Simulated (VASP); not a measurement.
# KGe3: molecular dynamics (part 1 of 4)

System: KGe3 (Pm-3m, 4 atoms in the cell).
Method: Kohn-Sham DFT of a periodic cell, PBE, VASP PAW PBE potentials, recommended, no spin polarisation (VASP 6.6.1).

The structure was built on a prototype by a generator; it need not be a known phase.

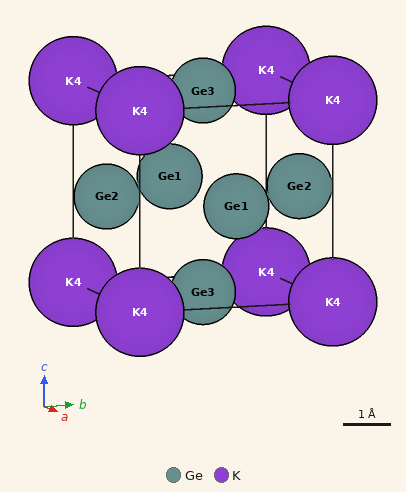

The starting structure (spheres-only view of the cell of the calculation, seen slightly off an axis; atoms are numbered from 1 in the order of the input).

INCAR
```
SYSTEM = KGe3
ALGO = Fast
ANDERSEN_PROB = 0.0
EDIFF = 1E-5
ENCUT = 520
GGA = PE
IBRION = 0
ISIF = 2
ISMEAR = -1
ISYM = 0
LASPH = .TRUE.
LCHARG = .FALSE.
LREAL = .FALSE.
LWAVE = .FALSE.
MDALGO = 1
NELM = 60
NELMIN = 4
NSW = 30
POTIM = 1.5
PREC = Accurate
RANDOM_SEED = 710115 0 0
SIGMA = 0.1
TEBEG = 2000.0
TEEND = 2000.0
```

KPOINTS
```
k-points
0
G
  3 3 3
  0 0 0
```

POSCAR
```
KGe3
1.0
    4.3684240000      0.0000000000      0.0000000000
    0.0000000000      4.3684240000      0.0000000000
    0.0000000000      0.0000000000      4.3684240000
Ge K
3 1
Direct
    0.0000000000      0.5000000000      0.5000000000
    0.5000000000      0.0000000000      0.5000000000
    0.5000000000      0.5000000000      0.0000000000
    0.0000000000      0.0000000000      0.0000000000
```

Run as:
```bash
cat potpaw_PBE.64/Ge_d/POTCAR potpaw_PBE.64/K_sv/POTCAR > POTCAR
mpirun -np 1 vasp_std > vasp.out
```

OSZICAR
```
N       E                     dE             d eps       ncg     rms          rms(c)
DAV:   1     0.493884691624E+03    0.49388E+03   -0.25549E+04   928   0.430E+03
DAV:   2     0.665451879874E+02   -0.42734E+03   -0.41784E+03   840   0.860E+02
DAV:   3    -0.906853677409E+01   -0.75614E+02   -0.74316E+02   954   0.220E+02
DAV:   4    -0.132773773979E+02   -0.42088E+01   -0.41895E+01  1190   0.570E+01
DAV:   5    -0.134678497961E+02   -0.19047E+00   -0.19040E+00  1372   0.104E+01    0.960E+00
RMM:   6    -0.134368226675E+02    0.31027E-01   -0.52807E-02   957   0.251E+00    0.587E+00
RMM:   7    -0.134256862202E+02    0.11136E-01   -0.50755E-02   893   0.199E+00    0.181E-01
RMM:   8    -0.134253613368E+02    0.32488E-03   -0.91121E-03  1052   0.115E+00    0.877E-02
RMM:   9    -0.134255901749E+02   -0.22884E-03   -0.22064E-03  1174   0.366E-01    0.554E-02
RMM:  10    -0.134256741772E+02   -0.84002E-04   -0.69114E-04  1248   0.202E-01    0.388E-02
RMM:  11    -0.134257363064E+02   -0.62129E-04   -0.70668E-04  1073   0.156E-01    0.188E-02
RMM:  12    -0.134257723835E+02   -0.36077E-04   -0.39389E-04   952   0.132E-01    0.110E-02
RMM:  13    -0.134258172944E+02   -0.44911E-04   -0.46949E-04   886   0.117E-01    0.112E-02
RMM:  14    -0.134258430131E+02   -0.25719E-04   -0.28366E-04   893   0.114E-01    0.451E-03
RMM:  15    -0.134258732628E+02   -0.30250E-04   -0.32115E-04   894   0.111E-01    0.113E-02
RMM:  16    -0.134258929343E+02   -0.19671E-04   -0.21646E-04   870   0.109E-01    0.434E-03
RMM:  17    -0.134259143881E+02   -0.21454E-04   -0.23175E-04   836   0.104E-01    0.573E-03
RMM:  18    -0.134259295565E+02   -0.15168E-04   -0.15722E-04   847   0.969E-02    0.397E-03
RMM:  19    -0.134259476813E+02   -0.18125E-04   -0.18020E-04   850   0.947E-02    0.808E-03
RMM:  20    -0.134259589804E+02   -0.11299E-04   -0.12123E-04   795   0.923E-02    0.232E-03
RMM:  21    -0.134259739665E+02   -0.14986E-04   -0.15978E-04   776   0.913E-02    0.525E-03
RMM:  22    -0.134259820328E+02   -0.80663E-05   -0.95625E-05   758   0.887E-02
      1 T=  2000. E= -.12650407E+02 F= -.13425982E+02 E0= -.13392638E+02  EK= 0.77557E+00 SP= 0.00E+00 SK= 0.00E+00
       N       E                     dE             d eps       ncg     rms          rms(c)
DAV:   1    -0.134223843684E+02    0.35896E-02   -0.20843E+00   912   0.101E+01    0.112E-01
RMM:   2    -0.134247378401E+02   -0.23535E-02   -0.24764E-02   979   0.158E+00    0.378E-02
RMM:   3    -0.134253304730E+02   -0.59263E-03   -0.58771E-03  1112   0.749E-01    0.274E-02
RMM:   4    -0.134254425283E+02   -0.11206E-03   -0.11846E-03  1282   0.316E-01    0.273E-02
RMM:   5    -0.134254520519E+02   -0.95236E-05   -0.19122E-04  1084   0.119E-01    0.509E-03
RMM:   6    -0.134254607679E+02   -0.87160E-05   -0.99357E-05   882   0.769E-02
      2 T=  1998. E= -.12650519E+02 F= -.13425461E+02 E0= -.13392188E+02  EK= 0.77494E+00 SP= 0.00E+00 SK= 0.00E+00
       N       E                     dE             d eps       ncg     rms          rms(c)
DAV:   1    -0.134231167646E+02    0.23353E-02   -0.13439E-02  1118   0.248E+00    0.313E-02
RMM:   2    -0.134232835747E+02   -0.16681E-03   -0.17015E-03   980   0.376E-01    0.231E-02
RMM:   3    -0.134233396807E+02   -0.56106E-04   -0.54265E-04  1050   0.184E-01    0.119E-02
RMM:   4    -0.134233464453E+02   -0.67646E-05   -0.76971E-05   768   0.671E-02
      3 T=  1993. E= -.12650539E+02 F= -.13423346E+02 E0= -.13390292E+02  EK= 0.77281E+00 SP= 0.00E+00 SK= 0.00E+00
       N       E                     dE             d eps       ncg     rms          rms(c)
DAV:   1    -0.134197033915E+02    0.36363E-02   -0.12264E-02  1282   0.219E+00    0.338E-02
RMM:   2    -0.134197493891E+02   -0.45998E-04   -0.47300E-04   989   0.171E-01    0.293E-02
RMM:   3    -0.134197596588E+02   -0.10270E-04   -0.10597E-04   832   0.724E-02    0.142E-02
RMM:   4    -0.134197615915E+02   -0.19327E-05   -0.29943E-05   583   0.394E-02
      4 T=  1984. E= -.12650544E+02 F= -.13419762E+02 E0= -.13387069E+02  EK= 0.76922E+00 SP= 0.00E+00 SK= 0.00E+00
       N       E                     dE             d eps       ncg     rms          rms(c)
DAV:   1    -0.134146503873E+02    0.51093E-02   -0.13000E-02  1236   0.232E+00    0.184E-02
RMM:   2    -0.134147626084E+02   -0.11222E-03   -0.11208E-03   991   0.312E-01    0.108E-02
RMM:   3    -0.134147963946E+02   -0.33786E-04   -0.33948E-04  1035   0.142E-01    0.767E-03
RMM:   4    -0.134148023904E+02   -0.59959E-05   -0.74540E-05   679   0.604E-02
      5 T=  1971. E= -.12650463E+02 F= -.13414802E+02 E0= -.13382604E+02  EK= 0.76434E+00 SP= 0.00E+00 SK= 0.00E+00
       N       E                     dE             d eps       ncg     rms          rms(c)
DAV:   1    -0.134084142562E+02    0.63821E-02   -0.11640E-02  1324   0.223E+00    0.280E-02
RMM:   2    -0.134084970074E+02   -0.82751E-04   -0.82791E-04   998   0.258E-01    0.116E-02
RMM:   3    -0.134085199536E+02   -0.22946E-04   -0.22907E-04   981   0.115E-01    0.103E-02
RMM:   4    -0.134085239637E+02   -0.40102E-05   -0.49588E-05   634   0.555E-02
      6 T=  1955. E= -.12650397E+02 F= -.13408524E+02 E0= -.13376939E+02  EK= 0.75813E+00 SP= 0.00E+00 SK= 0.00E+00
       N       E                     dE             d eps       ncg     rms          rms(c)
DAV:   1    -0.134008012927E+02    0.77187E-02   -0.10658E-02  1366   0.219E+00    0.107E-02
RMM:   2    -0.134009148353E+02   -0.11354E-03   -0.11552E-03   994   0.226E-01    0.849E-03
RMM:   3    -0.134009370605E+02   -0.22225E-04   -0.22694E-04   936   0.938E-02    0.268E-03
RMM:   4    -0.134009459300E+02   -0.88695E-05   -0.96625E-05   624   0.497E-02
      7 T=  1936. E= -.12650285E+02 F= -.13400946E+02 E0= -.13370070E+02  EK= 0.75066E+00 SP= 0.00E+00 SK= 0.00E+00
       N       E                     dE             d eps       ncg     rms          rms(c)
DAV:   1    -0.133920473529E+02    0.88897E-02   -0.12825E-02  1224   0.215E+00    0.188E-02
RMM:   2    -0.133921641753E+02   -0.11682E-03   -0.11808E-03   984   0.235E-01    0.145E-02
RMM:   3    -0.133921883583E+02   -0.24183E-04   -0.24968E-04   958   0.947E-02    0.594E-03
RMM:   4    -0.133921953142E+02   -0.69559E-05   -0.75108E-05   653   0.498E-02
      8 T=  1914. E= -.12650158E+02 F= -.13392195E+02 E0= -.13362101E+02  EK= 0.74204E+00 SP= 0.00E+00 SK= 0.00E+00
       N       E                     dE             d eps       ncg     rms          rms(c)
DAV:   1    -0.133822246537E+02    0.99637E-02   -0.96773E-03  1228   0.213E+00    0.159E-02
RMM:   2    -0.133823028300E+02   -0.78176E-04   -0.78529E-04   988   0.214E-01    0.436E-03
RMM:   3    -0.133823213883E+02   -0.18558E-04   -0.17769E-04   884   0.846E-02    0.497E-03
RMM:   4    -0.133823263994E+02   -0.50110E-05   -0.54890E-05   647   0.452E-02
      9 T=  1888. E= -.12650037E+02 F= -.13382326E+02 E0= -.13353053E+02  EK= 0.73229E+00 SP= 0.00E+00 SK= 0.00E+00
       N       E                     dE             d eps       ncg     rms          rms(c)
DAV:   1    -0.133712221383E+02    0.11099E-01   -0.10551E-02  1076   0.211E+00    0.183E-02
RMM:   2    -0.133713312887E+02   -0.10915E-03   -0.10957E-03   986   0.223E-01    0.136E-02
RMM:   3    -0.133713568180E+02   -0.25529E-04   -0.25275E-04   915   0.901E-02    0.559E-03
RMM:   4    -0.133713667187E+02   -0.99007E-05   -0.10597E-04   660   0.497E-02    0.715E-03
RMM:   5    -0.133713732529E+02   -0.65341E-05   -0.73819E-05   607   0.341E-02
     10 T=  1860. E= -.12649924E+02 F= -.13371373E+02 E0= -.13342927E+02  EK= 0.72145E+00 SP= 0.00E+00 SK= 0.00E+00
       N       E                     dE             d eps       ncg     rms          rms(c)
DAV:   1    -0.133593675174E+02    0.11999E-01   -0.99178E-03  1006   0.208E+00    0.102E-02
RMM:   2    -0.133594610465E+02   -0.93529E-04   -0.94318E-04   986   0.214E-01    0.678E-03
RMM:   3    -0.133594814027E+02   -0.20356E-04   -0.20610E-04   826   0.798E-02    0.281E-03
RMM:   4    -0.133594890538E+02   -0.76511E-05   -0.82637E-05   641   0.451E-02
     11 T=  1830. E= -.12649828E+02 F= -.13359489E+02 E0= -.13331842E+02  EK= 0.70966E+00 SP= 0.00E+00 SK= 0.00E+00
       N       E                     dE             d eps       ncg     rms          rms(c)
DAV:   1    -0.133466297987E+02    0.12852E-01   -0.93755E-03   958   0.207E+00    0.673E-03
RMM:   2    -0.133467306321E+02   -0.10083E-03   -0.10026E-03  1003   0.210E-01    0.837E-03
RMM:   3    -0.133467541537E+02   -0.23522E-04   -0.23456E-04   889   0.885E-02    0.389E-03
RMM:   4    -0.133467627896E+02   -0.86360E-05   -0.95290E-05   647   0.494E-02
     12 T=  1798. E= -.12649688E+02 F= -.13346763E+02 E0= -.13319855E+02  EK= 0.69708E+00 SP= 0.00E+00 SK= 0.00E+00
       N       E                     dE             d eps       ncg     rms          rms(c)
DAV:   1    -0.133330811233E+02    0.13673E-01   -0.98161E-03   980   0.204E+00    0.189E-02
RMM:   2    -0.133332737939E+02   -0.19267E-03   -0.19258E-03   987   0.236E-01    0.107E-02
RMM:   3    -0.133333057416E+02   -0.31948E-04   -0.32012E-04   862   0.910E-02    0.824E-03
RMM:   4    -0.133333165153E+02   -0.10774E-04   -0.11241E-04   655   0.505E-02    0.501E-03
RMM:   5    -0.133333235047E+02   -0.69894E-05   -0.75088E-05   590   0.365E-02
     13 T=  1763. E= -.12649567E+02 F= -.13333324E+02 E0= -.13307071E+02  EK= 0.68376E+00 SP= 0.00E+00 SK= 0.00E+00
       N       E                     dE             d eps       ncg     rms          rms(c)
DAV:   1    -0.133191276071E+02    0.14189E-01   -0.10375E-02  1008   0.201E+00    0.199E-02
RMM:   2    -0.133192488494E+02   -0.12124E-03   -0.12347E-03   988   0.223E-01    0.737E-03
RMM:   3    -0.133192751160E+02   -0.26267E-04   -0.25869E-04   877   0.875E-02    0.604E-03
RMM:   4    -0.133192845948E+02   -0.94788E-05   -0.10156E-04   681   0.497E-02    0.189E-03
RMM:   5    -0.133192909263E+02   -0.63315E-05   -0.68670E-05   621   0.363E-02
     14 T=  1727. E= -.12649484E+02 F= -.13319291E+02 E0= -.13293587E+02  EK= 0.66981E+00 SP= 0.00E+00 SK= 0.00E+00
       N       E                     dE             d eps       ncg     rms          rms(c)
DAV:   1    -0.133046620075E+02    0.14623E-01   -0.10030E-02   954   0.199E+00    0.135E-02
RMM:   2    -0.133047778107E+02   -0.11580E-03   -0.11528E-03   986   0.217E-01    0.102E-02
RMM:   3    -0.133048016886E+02   -0.23878E-04   -0.23068E-04   871   0.858E-02    0.538E-03
RMM:   4    -0.133048101586E+02   -0.84700E-05   -0.88060E-05   671   0.476E-02
     15 T=  1690. E= -.12649386E+02 F= -.13304810E+02 E0= -.13279532E+02  EK= 0.65542E+00 SP= 0.00E+00 SK= 0.00E+00
       N       E                     dE             d eps       ncg     rms          rms(c)
DAV:   1    -0.132898218355E+02    0.14980E-01   -0.99890E-03   998   0.195E+00    0.684E-03
RMM:   2    -0.132899909722E+02   -0.16914E-03   -0.16933E-03   991   0.227E-01    0.463E-03
RMM:   3    -0.132900241849E+02   -0.33213E-04   -0.31988E-04   894   0.946E-02    0.300E-03
RMM:   4    -0.132900348062E+02   -0.10621E-04   -0.10935E-04   692   0.519E-02    0.491E-03
RMM:   5    -0.132900409162E+02   -0.61100E-05   -0.66251E-05   612   0.350E-02
     16 T=  1652. E= -.12649297E+02 F= -.13290041E+02 E0= -.13265066E+02  EK= 0.64074E+00 SP= 0.00E+00 SK= 0.00E+00
       N       E                     dE             d eps       ncg     rms          rms(c)
DAV:   1    -0.132749517762E+02    0.15083E-01   -0.11859E-02   976   0.193E+00    0.998E-03
RMM:   2    -0.132750829643E+02   -0.13119E-03   -0.13149E-03   981   0.234E-01    0.934E-03
RMM:   3    -0.132751120652E+02   -0.29101E-04   -0.28648E-04   891   0.909E-02    0.697E-03
RMM:   4    -0.132751226952E+02   -0.10630E-04   -0.11424E-04   713   0.496E-02    0.693E-03
RMM:   5    -0.132751292259E+02   -0.65307E-05   -0.74811E-05   610   0.359E-02
     17 T=  1614. E= -.12649225E+02 F= -.13275129E+02 E0= -.13250328E+02  EK= 0.62590E+00 SP= 0.00E+00 SK= 0.00E+00
       N       E                     dE             d eps       ncg     rms          rms(c)
DAV:   1    -0.132601237450E+02    0.14999E-01   -0.10813E-02   978   0.189E+00    0.166E-02
RMM:   2    -0.132602520441E+02   -0.12830E-03   -0.12916E-03   980   0.221E-01    0.963E-03
RMM:   3    -0.132602796155E+02   -0.27571E-04   -0.26446E-04   896   0.887E-02    0.301E-03
RMM:   4    -0.132602884532E+02   -0.88376E-05   -0.92670E-05   687   0.484E-02
     18 T=  1576. E= -.12649153E+02 F= -.13260288E+02 E0= -.13235541E+02  EK= 0.61114E+00 SP= 0.00E+00 SK= 0.00E+00
       N       E                     dE             d eps       ncg     rms          rms(c)
DAV:   1    -0.132454693305E+02    0.14810E-01   -0.91885E-03  1064   0.186E+00    0.768E-03
RMM:   2    -0.132456396604E+02   -0.17033E-03   -0.17014E-03   979   0.228E-01    0.708E-03
RMM:   3    -0.132456720591E+02   -0.32399E-04   -0.31910E-04   920   0.986E-02    0.498E-03
RMM:   4    -0.132456819200E+02   -0.98610E-05   -0.10298E-04   717   0.521E-02    0.478E-03
RMM:   5    -0.132456865839E+02   -0.46638E-05   -0.53529E-05   612   0.329E-02
     19 T=  1538. E= -.12649091E+02 F= -.13245687E+02 E0= -.13220888E+02  EK= 0.59660E+00 SP= 0.00E+00 SK= 0.00E+00
       N       E                     dE             d eps       ncg     rms          rms(c)
DAV:   1    -0.132313241576E+02    0.14358E-01   -0.11725E-02   976   0.180E+00    0.100E-02
RMM:   2    -0.132314465311E+02   -0.12237E-03   -0.12288E-03   977   0.221E-01    0.503E-03
RMM:   3    -0.132314736398E+02   -0.27109E-04   -0.25614E-04   928   0.877E-02    0.280E-03
RMM:   4    -0.132314813413E+02   -0.77015E-05   -0.80254E-05   702   0.468E-02
     20 T=  1502. E= -.12649030E+02 F= -.13231481E+02 E0= -.13206539E+02  EK= 0.58245E+00 SP= 0.00E+00 SK= 0.00E+00
       N       E                     dE             d eps       ncg     rms          rms(c)
DAV:   1    -0.132177253404E+02    0.13748E-01   -0.98556E-03  1038   0.178E+00    0.932E-03
RMM:   2    -0.132178382465E+02   -0.11291E-03   -0.11286E-03   992   0.220E-01    0.747E-03
RMM:   3    -0.132178645284E+02   -0.26282E-04   -0.25149E-04   909   0.876E-02    0.464E-03
RMM:   4    -0.132178721971E+02   -0.76687E-05   -0.82670E-05   708   0.474E-02
     21 T=  1467. E= -.12648954E+02 F= -.13217872E+02 E0= -.13192710E+02  EK= 0.56892E+00 SP= 0.00E+00 SK= 0.00E+00
       N       E                     dE             d eps       ncg     rms          rms(c)
DAV:   1    -0.132048489092E+02    0.13016E-01   -0.83480E-03  1060   0.173E+00    0.930E-03
RMM:   2    -0.132049899420E+02   -0.14103E-03   -0.14102E-03   981   0.223E-01    0.809E-03
RMM:   3    -0.132050173026E+02   -0.27361E-04   -0.25864E-04   901   0.877E-02    0.370E-03
RMM:   4    -0.132050256008E+02   -0.82982E-05   -0.86047E-05   688   0.475E-02
     22 T=  1434. E= -.12648861E+02 F= -.13205026E+02 E0= -.13179587E+02  EK= 0.55616E+00 SP= 0.00E+00 SK= 0.00E+00
       N       E                     dE             d eps       ncg     rms          rms(c)
DAV:   1    -0.131929722244E+02    0.12045E-01   -0.93082E-03  1134   0.170E+00    0.113E-02
RMM:   2    -0.131930753821E+02   -0.10316E-03   -0.10329E-03   978   0.200E-01    0.681E-03
RMM:   3    -0.131930999560E+02   -0.24574E-04   -0.23639E-04   898   0.821E-02    0.428E-03
RMM:   4    -0.131931082113E+02   -0.82553E-05   -0.86335E-05   672   0.447E-02
```

The PBE dynamics run behind this (4 atoms in its input) took 7.3 min of wall time on one MPI rank of Intel Xeon Platinum 8259CL (Skylake/Cascade Lake). The host was shared, so the time is rough.
